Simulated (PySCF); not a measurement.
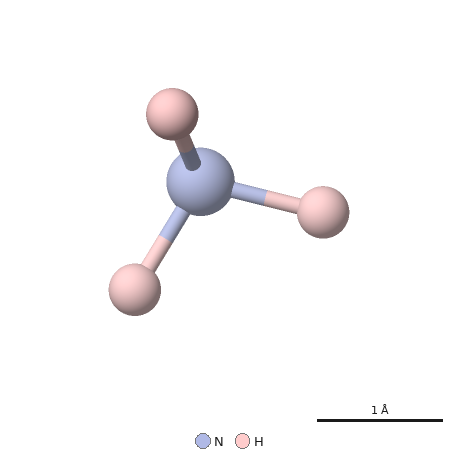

Simulated data, not a measurement (program: PySCF).

A ball-and-stick model of a molecule.

Description:

It has 4 atoms: 1 nitrogen and 3 hydrogen (NH₃). Coordination: 1 N trigonal pyramidal.

Timing: the PBE0-D4/def2-TZVP relaxation behind this (4 atoms in its input) took 3.5 s of wall time on 4 threads of Arm Neoverse V2. The host was shared, so the time is rough.
